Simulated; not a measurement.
Molecular dynamics, with input and output: ZrH₃Cl₃O (part 1 of 3)

- system: ZrH₃Cl₃O
- method: RKS CAM-B3LYP/def2-SVP

It belongs to a series of runs on one base structure; here: dynamics from the highest image of the converged band. Figures and captions count atoms from 1; the log counts them from 0 in places.

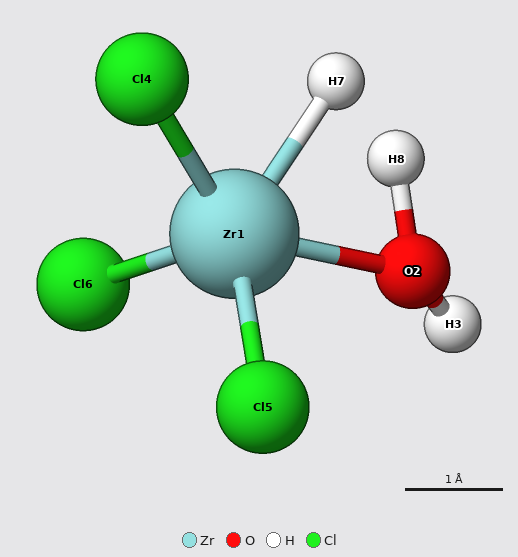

The starting structure (ball-and-stick view, seen at a tilt; atoms are numbered from 1 in the order of the input). Sticks mark near contacts. Bond lengths as drawn: Cl–Zr 2.33 to 2.35 Å, H–O 0.97 to 1.18 Å, H–Zr 2.02 Å and O–Zr 2.12 Å.

Results in brief:

| quantity | value |
| --- | --- |
| outcome | finished |
| mean temperature over the second half | 444 K |
| trajectory | 200 steps, 100 fs |
| ensemble | nve |
| temperature in the input | 100.0 K |
| time step | 0.5 fs |
| potential energy (last step) | −40936.7976 eV |
| mean-field energy (last step) | −40936.7976 eV |
| largest force (length of the vector) (last step) | 1.147 eV/Å |
| hardware | 4 threads of Arm Neoverse V2, 24 GiB of memory available, shared host |
| wall time | 7.2 min (CPU time 27 min) |
| peak memory | 0.36 GiB |

Notes:

So short a trajectory is not equilibrated.

Input file:
```yaml
crystal:
  periodic: [false, false, false]
  atoms:
    - { symbol: Zr, position_ang: [0.171985, -0.217645, -0.035886] }
    - { symbol: O, position_ang: [-0.295498, -0.365769, 2.026039] }
    - { symbol: H, position_ang: [-1.007532, -0.581327, 2.640922] }
    - { symbol: Cl, position_ang: [2.053531, 0.00874, -1.418658] }
    - { symbol: Cl, position_ang: [-0.74283, 1.942279, -0.189909] }
    - { symbol: Cl, position_ang: [-1.242852, -1.797322, -0.99918] }
    - { symbol: H, position_ang: [1.444416, -1.244801, 1.150607] }
    - { symbol: H, position_ang: [0.678482, -1.012056, 1.863868] }
basis:
  gaussian: { orbitals: def2-SVP }
hamiltonian:
  xc: cam_b3lyp
md:
  timestep: 0.5
  n_steps: 200
  ensemble: nve
  temperature: 100.0
  initial_velocities: maxwell_boltzmann
  seed: 11380
```

Launch command:
```bash
dft run input.yaml --threads 4 --pin off --max-ram 5120MiB --backend cpu --events-out ev --progress --plain --runs-dir out
```

What the program printed:
```
Engine: dft, aarch64-unknown-linux-gnu
Functional definition: CAM-B3LYP
  parameter alpha = 0.19
  parameter beta = 0.46
  parameter omega = 0.33/bohr
  parameter ac = 0.81
  exchange = (1 - alpha - beta)*b88_x + beta*b88_x_sr(omega) + alpha*exact_x + beta*exact_x_lr(omega)
  correlation = (1 - ac)*vwn5_c + ac*lyp_c
1172 factors; integrals over basis functions are off by at most 2.6e-4 eV
362 factors; integrals over basis functions are off by at most 1.1e-6 eV
mean field evaluation 1: about -40931.4863 eV, gradient 4.9e1 eV
mean field evaluation 2: about -40922.3906 eV, gradient 8.5e1 eV
mean field evaluation 4: about -40936.4606 eV, gradient 2.2e0 eV
mean field evaluation 8: about -40936.4721 eV, gradient 5.3e-2 eV
mean field -40936.47208692 eV, -1504.3876014571 hartree, gradient 7.3e-5 eV, S^2 0.000000; 0 other end points of the search recorded, 0 dependent functions left out
the calculation of the forces begins
reference -40936.47225659 eV, -1504.3876076921 hartree; 37, 37 occupied and 77, 77 virtual orbitals, 1172 factors
md step     0: t =     0.00 fs  T =   100.0 K  F+E_penalty+E_count = -40936.47208692 eV  E_kin = 0.077556 eV  conserved = -40936.39453092 eV  (26 SCF iters)
these checks for a lower state are left out or cut short: starts, cluster_reference, orbital_swaps, neighbouring_geometries, increment
1172 factors; integrals over basis functions are off by at most 2.6e-4 eV
362 factors; integrals over basis functions are off by at most 1.1e-6 eV
mean field evaluation 16: about -40936.4737 eV, gradient 3.5e-1 eV
mean field -40936.47167621 eV, -1504.3875863636 hartree, gradient 1.9e-5 eV, S^2 0.000000; 0 other end points of the search recorded, 0 dependent functions left out
the calculation of the forces begins
reference -40936.47184592 eV, -1504.3875926002 hartree; 37, 37 occupied and 77, 77 virtual orbitals, 1172 factors
md step     1: t =     0.50 fs  T =    99.5 K  F+E_penalty+E_count = -40936.47167621 eV  E_kin = 0.077149 eV  conserved = -40936.39452673 eV  (26 SCF iters)
[... from here on the SCF iterations and repeated set-up lines of each step are left out, up to the last step ...]
md step     2: t =     1.00 fs  T =    98.1 K  F+E_penalty+E_count = -40936.47063174 eV  E_kin = 0.076115 eV  conserved = -40936.39451657 eV  (25 SCF iters)
md step     3: t =     1.50 fs  T =    96.2 K  F+E_penalty+E_count = -40936.46911817 eV  E_kin = 0.074614 eV  conserved = -40936.39450379 eV  (26 SCF iters)
md step     4: t =     2.00 fs  T =    93.9 K  F+E_penalty+E_count = -40936.46734103 eV  E_kin = 0.072849 eV  conserved = -40936.39449217 eV  (26 SCF iters)
md step     5: t =     2.50 fs  T =    91.5 K  F+E_penalty+E_count = -40936.46548406 eV  E_kin = 0.070999 eV  conserved = -40936.39448475 eV  (26 SCF iters)
md step     6: t =     3.00 fs  T =    89.2 K  F+E_penalty+E_count = -40936.46366555 eV  E_kin = 0.069184 eV  conserved = -40936.39448196 eV  (26 SCF iters)
md step     7: t =     3.50 fs  T =    87.0 K  F+E_penalty+E_count = -40936.46193151 eV  E_kin = 0.067449 eV  conserved = -40936.39448206 eV  (26 SCF iters)
md step     8: t =     4.00 fs  T =    84.8 K  F+E_penalty+E_count = -40936.46028267 eV  E_kin = 0.065801 eV  conserved = -40936.39448191 eV  (26 SCF iters)
md step     9: t =     4.50 fs  T =    82.8 K  F+E_penalty+E_count = -40936.45872019 eV  E_kin = 0.064241 eV  conserved = -40936.39447959 eV  (26 SCF iters)
md step    10: t =     5.00 fs  T =    81.0 K  F+E_penalty+E_count = -40936.45728111 eV  E_kin = 0.062807 eV  conserved = -40936.39447443 eV  (26 SCF iters)
md step    11: t =     5.50 fs  T =    79.4 K  F+E_penalty+E_count = -40936.45604574 eV  E_kin = 0.061577 eV  conserved = -40936.39446842 eV  (25 SCF iters)
md step    12: t =     6.00 fs  T =    78.2 K  F+E_penalty+E_count = -40936.45510665 eV  E_kin = 0.060642 eV  conserved = -40936.39446514 eV  (25 SCF iters)
md step    13: t =     6.50 fs  T =    77.4 K  F+E_penalty+E_count = -40936.45451489 eV  E_kin = 0.060048 eV  conserved = -40936.39446731 eV  (25 SCF iters)
md step    14: t =     7.00 fs  T =    77.1 K  F+E_penalty+E_count = -40936.45423550 eV  E_kin = 0.059760 eV  conserved = -40936.39447558 eV  (26 SCF iters)
md step    15: t =     7.50 fs  T =    76.9 K  F+E_penalty+E_count = -40936.45413932 eV  E_kin = 0.059652 eV  conserved = -40936.39448742 eV  (26 SCF iters)
md step    16: t =     8.00 fs  T =    76.8 K  F+E_penalty+E_count = -40936.45404217 eV  E_kin = 0.059544 eV  conserved = -40936.39449839 eV  (26 SCF iters)
md step    17: t =     8.50 fs  T =    76.4 K  F+E_penalty+E_count = -40936.45377345 eV  E_kin = 0.059269 eV  conserved = -40936.39450435 eV  (26 SCF iters)
md step    18: t =     9.00 fs  T =    75.7 K  F+E_penalty+E_count = -40936.45324022 eV  E_kin = 0.058737 eV  conserved = -40936.39450343 eV  (26 SCF iters)
md step    19: t =     9.50 fs  T =    74.7 K  F+E_penalty+E_count = -40936.45245648 eV  E_kin = 0.057960 eV  conserved = -40936.39449675 eV  (26 SCF iters)
md step    20: t =    10.00 fs  T =    73.5 K  F+E_penalty+E_count = -40936.45152594 eV  E_kin = 0.057038 eV  conserved = -40936.39448767 eV  (27 SCF iters)
md step    21: t =    10.50 fs  T =    72.3 K  F+E_penalty+E_count = -40936.45058992 eV  E_kin = 0.056110 eV  conserved = -40936.39448018 eV  (26 SCF iters)
md step    22: t =    11.00 fs  T =    71.3 K  F+E_penalty+E_count = -40936.44976546 eV  E_kin = 0.055288 eV  conserved = -40936.39447709 eV  (26 SCF iters)
md step    23: t =    11.50 fs  T =    70.4 K  F+E_penalty+E_count = -40936.44910141 eV  E_kin = 0.054622 eV  conserved = -40936.39447896 eV  (26 SCF iters)
md step    24: t =    12.00 fs  T =    69.7 K  F+E_penalty+E_count = -40936.44856942 eV  E_kin = 0.054085 eV  conserved = -40936.39448406 eV  (26 SCF iters)
md step    25: t =    12.50 fs  T =    69.1 K  F+E_penalty+E_count = -40936.44809086 eV  E_kin = 0.053602 eV  conserved = -40936.39448874 eV  (26 SCF iters)
md step    26: t =    13.00 fs  T =    68.5 K  F+E_penalty+E_count = -40936.44758745 eV  E_kin = 0.053096 eV  conserved = -40936.39449112 eV  (26 SCF iters)
md step    27: t =    13.50 fs  T =    67.7 K  F+E_penalty+E_count = -40936.44702287 eV  E_kin = 0.052533 eV  conserved = -40936.39448963 eV  (26 SCF iters)
md step    28: t =    14.00 fs  T =    67.0 K  F+E_penalty+E_count = -40936.44642108 eV  E_kin = 0.051935 eV  conserved = -40936.39448563 eV  (26 SCF iters)
md step    29: t =    14.50 fs  T =    66.2 K  F+E_penalty+E_count = -40936.44584430 eV  E_kin = 0.051362 eV  conserved = -40936.39448223 eV  (26 SCF iters)
md step    30: t =    15.00 fs  T =    65.6 K  F+E_penalty+E_count = -40936.44534550 eV  E_kin = 0.050863 eV  conserved = -40936.39448230 eV  (26 SCF iters)
md step    31: t =    15.50 fs  T =    65.0 K  F+E_penalty+E_count = -40936.44492448 eV  E_kin = 0.050438 eV  conserved = -40936.39448651 eV  (26 SCF iters)
md step    32: t =    16.00 fs  T =    64.5 K  F+E_penalty+E_count = -40936.44451781 eV  E_kin = 0.050025 eV  conserved = -40936.39449262 eV  (26 SCF iters)
md step    33: t =    16.50 fs  T =    63.9 K  F+E_penalty+E_count = -40936.44403349 eV  E_kin = 0.049537 eV  conserved = -40936.39449662 eV  (26 SCF iters)
md step    34: t =    17.00 fs  T =    63.1 K  F+E_penalty+E_count = -40936.44341402 eV  E_kin = 0.048920 eV  conserved = -40936.39449421 eV  (26 SCF iters)
md step    35: t =    17.50 fs  T =    62.2 K  F+E_penalty+E_count = -40936.44269735 eV  E_kin = 0.048213 eV  conserved = -40936.39448436 eV  (25 SCF iters)
md step    36: t =    18.00 fs  T =    61.3 K  F+E_penalty+E_count = -40936.44203909 eV  E_kin = 0.047571 eV  conserved = -40936.39446829 eV  (25 SCF iters)
md step    37: t =    18.50 fs  T =    60.9 K  F+E_penalty+E_count = -40936.44169047 eV  E_kin = 0.047240 eV  conserved = -40936.39445007 eV  (25 SCF iters)
md step    38: t =    19.00 fs  T =    61.3 K  F+E_penalty+E_count = -40936.44193826 eV  E_kin = 0.047504 eV  conserved = -40936.39443423 eV  (25 SCF iters)
md step    39: t =    19.50 fs  T =    62.7 K  F+E_penalty+E_count = -40936.44303523 eV  E_kin = 0.048612 eV  conserved = -40936.39442361 eV  (26 SCF iters)
md step    40: t =    20.00 fs  T =    65.4 K  F+E_penalty+E_count = -40936.44515052 eV  E_kin = 0.050731 eV  conserved = -40936.39441938 eV  (26 SCF iters)
md step    41: t =    20.50 fs  T =    69.5 K  F+E_penalty+E_count = -40936.44835380 eV  E_kin = 0.053934 eV  conserved = -40936.39442019 eV  (27 SCF iters)
md step    42: t =    21.00 fs  T =    75.1 K  F+E_penalty+E_count = -40936.45263708 eV  E_kin = 0.058214 eV  conserved = -40936.39442310 eV  (26 SCF iters)
md step    43: t =    21.50 fs  T =    81.9 K  F+E_penalty+E_count = -40936.45795837 eV  E_kin = 0.063532 eV  conserved = -40936.39442651 eV  (26 SCF iters)
md step    44: t =    22.00 fs  T =    90.1 K  F+E_penalty+E_count = -40936.46427588 eV  E_kin = 0.069846 eV  conserved = -40936.39443013 eV  (31 SCF iters)
md step    45: t =    22.50 fs  T =    99.4 K  F+E_penalty+E_count = -40936.47155270 eV  E_kin = 0.077116 eV  conserved = -40936.39443685 eV  (30 SCF iters)
md step    46: t =    23.00 fs  T =   109.9 K  F+E_penalty+E_count = -40936.47971672 eV  E_kin = 0.085265 eV  conserved = -40936.39445153 eV  (30 SCF iters)
md step    47: t =    23.50 fs  T =   121.3 K  F+E_penalty+E_count = -40936.48859217 eV  E_kin = 0.094114 eV  conserved = -40936.39447865 eV  (30 SCF iters)
md step    48: t =    24.00 fs  T =   133.2 K  F+E_penalty+E_count = -40936.49784081 eV  E_kin = 0.103322 eV  conserved = -40936.39451871 eV  (31 SCF iters)
md step    49: t =    24.50 fs  T =   144.9 K  F+E_penalty+E_count = -40936.50696249 eV  E_kin = 0.112396 eV  conserved = -40936.39456608 eV  (31 SCF iters)
md step    50: t =    25.00 fs  T =   155.7 K  F+E_penalty+E_count = -40936.51538939 eV  E_kin = 0.120782 eV  conserved = -40936.39460775 eV  (31 SCF iters)
md step    51: t =    25.50 fs  T =   165.1 K  F+E_penalty+E_count = -40936.52267932 eV  E_kin = 0.128052 eV  conserved = -40936.39462718 eV  (31 SCF iters)
md step    52: t =    26.00 fs  T =   173.0 K  F+E_penalty+E_count = -40936.52875712 eV  E_kin = 0.134147 eV  conserved = -40936.39461009 eV  (31 SCF iters)
md step    53: t =    26.50 fs  T =   179.9 K  F+E_penalty+E_count = -40936.53410401 eV  E_kin = 0.139550 eV  conserved = -40936.39455441 eV  (31 SCF iters)
md step    54: t =    27.00 fs  T =   187.3 K  F+E_penalty+E_count = -40936.53975200 eV  E_kin = 0.145273 eV  conserved = -40936.39447869 eV  (31 SCF iters)
md step    55: t =    27.50 fs  T =   196.7 K  F+E_penalty+E_count = -40936.54697155 eV  E_kin = 0.152551 eV  conserved = -40936.39442056 eV  (31 SCF iters)
md step    56: t =    28.00 fs  T =   209.2 K  F+E_penalty+E_count = -40936.55669030 eV  E_kin = 0.162270 eV  conserved = -40936.39442063 eV  (31 SCF iters)
md step    57: t =    28.50 fs  T =   224.9 K  F+E_penalty+E_count = -40936.56889936 eV  E_kin = 0.174403 eV  conserved = -40936.39449586 eV  (31 SCF iters)
md step    58: t =    29.00 fs  T =   242.2 K  F+E_penalty+E_count = -40936.58242910 eV  E_kin = 0.187806 eV  conserved = -40936.39462320 eV  (32 SCF iters)
md step    59: t =    29.50 fs  T =   258.6 K  F+E_penalty+E_count = -40936.59532092 eV  E_kin = 0.200572 eV  conserved = -40936.39474882 eV  (27 SCF iters)
md step    60: t =    30.00 fs  T =   271.8 K  F+E_penalty+E_count = -40936.60565196 eV  E_kin = 0.210834 eV  conserved = -40936.39481766 eV  (32 SCF iters)
md step    61: t =    30.50 fs  T =   280.5 K  F+E_penalty+E_count = -40936.61237659 eV  E_kin = 0.217575 eV  conserved = -40936.39480119 eV  (31 SCF iters)
md step    62: t =    31.00 fs  T =   285.0 K  F+E_penalty+E_count = -40936.61576731 eV  E_kin = 0.221060 eV  conserved = -40936.39470772 eV  (32 SCF iters)
md step    63: t =    31.50 fs  T =   287.2 K  F+E_penalty+E_count = -40936.61730062 eV  E_kin = 0.222728 eV  conserved = -40936.39457225 eV  (32 SCF iters)
md step    64: t =    32.00 fs  T =   289.7 K  F+E_penalty+E_count = -40936.61911828 eV  E_kin = 0.224678 eV  conserved = -40936.39443997 eV  (31 SCF iters)
md step    65: t =    32.50 fs  T =   295.2 K  F+E_penalty+E_count = -40936.62331730 eV  E_kin = 0.228966 eV  conserved = -40936.39435173 eV  (31 SCF iters)
md step    66: t =    33.00 fs  T =   305.5 K  F+E_penalty+E_count = -40936.63130100 eV  E_kin = 0.236966 eV  conserved = -40936.39433498 eV  (31 SCF iters)
md step    67: t =    33.50 fs  T =   321.0 K  F+E_penalty+E_count = -40936.64334305 eV  E_kin = 0.248943 eV  conserved = -40936.39439963 eV  (31 SCF iters)
md step    68: t =    34.00 fs  T =   340.3 K  F+E_penalty+E_count = -40936.65844658 eV  E_kin = 0.263915 eV  conserved = -40936.39453197 eV  (31 SCF iters)
md step    69: t =    34.50 fs  T =   360.9 K  F+E_penalty+E_count = -40936.67456917 eV  E_kin = 0.279875 eV  conserved = -40936.39469449 eV  (31 SCF iters)
md step    70: t =    35.00 fs  T =   379.6 K  F+E_penalty+E_count = -40936.68924155 eV  E_kin = 0.294415 eV  conserved = -40936.39482637 eV  (30 SCF iters)
md step    71: t =    35.50 fs  T =   394.1 K  F+E_penalty+E_count = -40936.70052499 eV  E_kin = 0.305665 eV  conserved = -40936.39486048 eV  (30 SCF iters)
md step    72: t =    36.00 fs  T =   403.9 K  F+E_penalty+E_count = -40936.70801536 eV  E_kin = 0.313253 eV  conserved = -40936.39476191 eV  (30 SCF iters)
md step    73: t =    36.50 fs  T =   411.0 K  F+E_penalty+E_count = -40936.71332045 eV  E_kin = 0.318753 eV  conserved = -40936.39456753 eV  (30 SCF iters)
md step    74: t =    37.00 fs  T =   419.1 K  F+E_penalty+E_count = -40936.71943585 eV  E_kin = 0.325045 eV  conserved = -40936.39439051 eV  (30 SCF iters)
md step    75: t =    37.50 fs  T =   431.5 K  F+E_penalty+E_count = -40936.72902344 eV  E_kin = 0.334669 eV  conserved = -40936.39435486 eV  (30 SCF iters)
md step    76: t =    38.00 fs  T =   448.8 K  F+E_penalty+E_count = -40936.74258146 eV  E_kin = 0.348082 eV  conserved = -40936.39449919 eV  (30 SCF iters)
md step    77: t =    38.50 fs  T =   468.2 K  F+E_penalty+E_count = -40936.75789580 eV  E_kin = 0.363155 eV  conserved = -40936.39474075 eV  (27 SCF iters)
md step    78: t =    39.00 fs  T =   485.2 K  F+E_penalty+E_count = -40936.77127808 eV  E_kin = 0.376339 eV  conserved = -40936.39493894 eV  (30 SCF iters)
md step    79: t =    39.50 fs  T =   496.0 K  F+E_penalty+E_count = -40936.77966789 eV  E_kin = 0.384671 eV  conserved = -40936.39499648 eV  (30 SCF iters)
md step    80: t =    40.00 fs  T =   499.3 K  F+E_penalty+E_count = -40936.78214005 eV  E_kin = 0.387235 eV  conserved = -40936.39490520 eV  (30 SCF iters)
md step    81: t =    40.50 fs  T =   496.9 K  F+E_penalty+E_count = -40936.78007920 eV  E_kin = 0.385353 eV  conserved = -40936.39472653 eV  (30 SCF iters)
md step    82: t =    41.00 fs  T =   492.2 K  F+E_penalty+E_count = -40936.77627305 eV  E_kin = 0.381730 eV  conserved = -40936.39454257 eV  (30 SCF iters)
md step    83: t =    41.50 fs  T =   489.0 K  F+E_penalty+E_count = -40936.77363321 eV  E_kin = 0.379213 eV  conserved = -40936.39442025 eV  (30 SCF iters)
md step    84: t =    42.00 fs  T =   489.6 K  F+E_penalty+E_count = -40936.77412086 eV  E_kin = 0.379725 eV  conserved = -40936.39439570 eV  (30 SCF iters)
md step    85: t =    42.50 fs  T =   494.7 K  F+E_penalty+E_count = -40936.77815036 eV  E_kin = 0.383678 eV  conserved = -40936.39447198 eV  (30 SCF iters)
md step    86: t =    43.00 fs  T =   502.7 K  F+E_penalty+E_count = -40936.78453063 eV  E_kin = 0.389910 eV  conserved = -40936.39462034 eV  (30 SCF iters)
md step    87: t =    43.50 fs  T =   510.8 K  F+E_penalty+E_count = -40936.79093229 eV  E_kin = 0.396150 eV  conserved = -40936.39478192 eV  (30 SCF iters)
md step    88: t =    44.00 fs  T =   515.7 K  F+E_penalty+E_count = -40936.79483175 eV  E_kin = 0.399953 eV  conserved = -40936.39487862 eV  (30 SCF iters)
md step    89: t =    44.50 fs  T =   515.6 K  F+E_penalty+E_count = -40936.79473184 eV  E_kin = 0.399889 eV  conserved = -40936.39484309 eV  (30 SCF iters)
md step    90: t =    45.00 fs  T =   511.2 K  F+E_penalty+E_count = -40936.79116176 eV  E_kin = 0.396493 eV  conserved = -40936.39466915 eV  (30 SCF iters)
md step    91: t =    45.50 fs  T =   505.8 K  F+E_penalty+E_count = -40936.78671607 eV  E_kin = 0.392271 eV  conserved = -40936.39444461 eV  (30 SCF iters)
md step    92: t =    46.00 fs  T =   503.3 K  F+E_penalty+E_count = -40936.78469562 eV  E_kin = 0.390378 eV  conserved = -40936.39431808 eV  (30 SCF iters)
md step    93: t =    46.50 fs  T =   506.1 K  F+E_penalty+E_count = -40936.78692839 eV  E_kin = 0.392541 eV  conserved = -40936.39438780 eV  (30 SCF iters)
md step    94: t =    47.00 fs  T =   512.8 K  F+E_penalty+E_count = -40936.79235416 eV  E_kin = 0.397738 eV  conserved = -40936.39461594 eV  (30 SCF iters)
md step    95: t =    47.50 fs  T =   519.3 K  F+E_penalty+E_count = -40936.79759756 eV  E_kin = 0.402740 eV  conserved = -40936.39485726 eV  (27 SCF iters)
md step    96: t =    48.00 fs  T =   521.1 K  F+E_penalty+E_count = -40936.79910696 eV  E_kin = 0.404131 eV  conserved = -40936.39497599 eV  (30 SCF iters)
md step    97: t =    48.50 fs  T =   516.1 K  F+E_penalty+E_count = -40936.79518480 eV  E_kin = 0.400253 eV  conserved = -40936.39493211 eV  (30 SCF iters)
md step    98: t =    49.00 fs  T =   505.2 K  F+E_penalty+E_count = -40936.78662300 eV  E_kin = 0.391845 eV  conserved = -40936.39477808 eV  (30 SCF iters)
md step    99: t =    49.50 fs  T =   491.7 K  F+E_penalty+E_count = -40936.77593547 eV  E_kin = 0.381333 eV  conserved = -40936.39460233 eV  (30 SCF iters)
md step   100: t =    50.00 fs  T =   479.0 K  F+E_penalty+E_count = -40936.76599622 eV  E_kin = 0.371518 eV  conserved = -40936.39447833 eV  (30 SCF iters)
md step   101: t =    50.50 fs  T =   469.9 K  F+E_penalty+E_count = -40936.75885593 eV  E_kin = 0.364409 eV  conserved = -40936.39444709 eV  (30 SCF iters)
```
